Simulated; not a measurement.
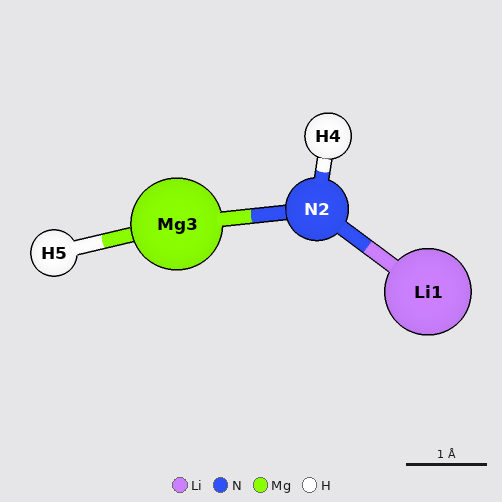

The geometry was computed by an optimisation with PBE0-D4/def2-TZVP. No frequency run is at hand to confirm it as a minimum.

Give the bond lengths.

```json
{"bond": "Li1–N2", "length (Å)": "1.741"}
{"bond": "N2–Mg3", "length (Å)": "1.891"}
{"bond": "N2–H4", "length (Å)": "1.020"}
{"bond": "Mg3–H5", "length (Å)": "1.718"}
```

The PBE0-D4/def2-TZVP relaxation behind this (5 atoms in its input) needed 13 s (wall time) on 2 threads of Arm Neoverse V1. The host was shared, so the time is rough. The program was a development build.
